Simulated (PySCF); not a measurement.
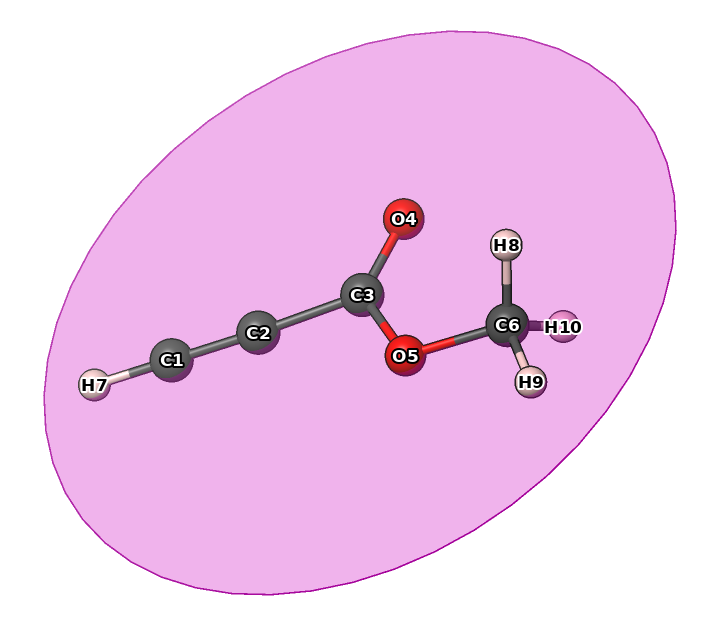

A disc through the centre of mass is drawn in. Distant atoms are faded towards the background colour. Computed geometry: PBE0-D3(BJ)/def2-SVP optimisation. No frequency run is at hand to confirm it as a minimum.

**Is the plane of the disc a mirror plane of the structure?**

Yes. The reflection leaves C1, C2, C3, O4, O5, C6, H7, H9 in place and moves H8 ↔ H10. The point group is Cs.

The PBE0-D3(BJ)/def2-SVP geometry optimisation behind this (10 atoms in its input) took 24 s (wall time) on one thread of Intel Xeon 6975P-C, with a peak memory of 0.41 GiB. The host was shared with other jobs.
